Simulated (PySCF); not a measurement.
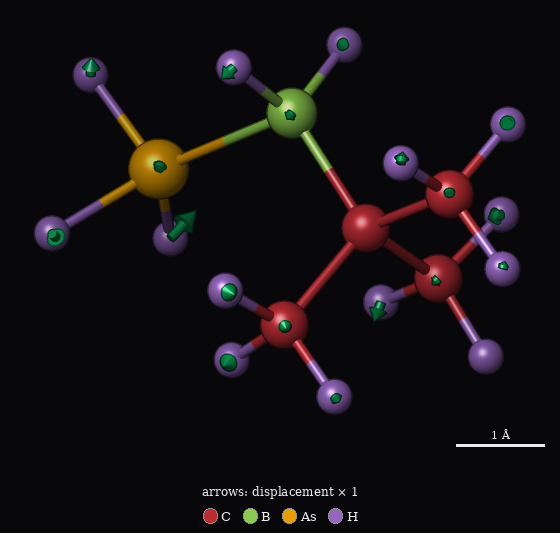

A relaxation of C₄H₁₄AsB. The starting structure is drawn; green arrows show the displacements, at their true length. The two geometries are superimposed by the best rigid fit.

The picture is a ball-and-stick view, seen from a free direction.

The start comes from GFN2-xTB.

Theory: PySCF 2.14.0, density-fitted response routines, PBE0-D3(BJ)/def2-SVP geometry optimisation, gas phase. 

Question: What happened in the run?

Answer: The largest move after the best rigid fit is that of an H atom, 0.48 Å. By element the largest moves are H 0.48 Å, As 0.13 Å, C 0.13 Å, B 0.11 Å. Some distances before and after: B–H 1.192 → 1.226 Å, As–B 2.116 → 2.085 Å, As–H 1.481 → 1.508 Å, C–H 1.090 → 1.105 Å. Among the angles between lasting bonds that change: B–As–H 128.4° → 121.5°, H–As–H 93.0° → 98.3°, H–As–H 93.2° → 98.6°. After 10 geometry steps the energy has fallen by 4.13 kcal/mol. The largest force component goes from 0.77 to 0.02 eV/Å.

Cost: the PBE0-D3(BJ)/def2-SVP geometry optimisation behind this (20 atoms in its input) took 2.3 min on one thread (processor not recorded).
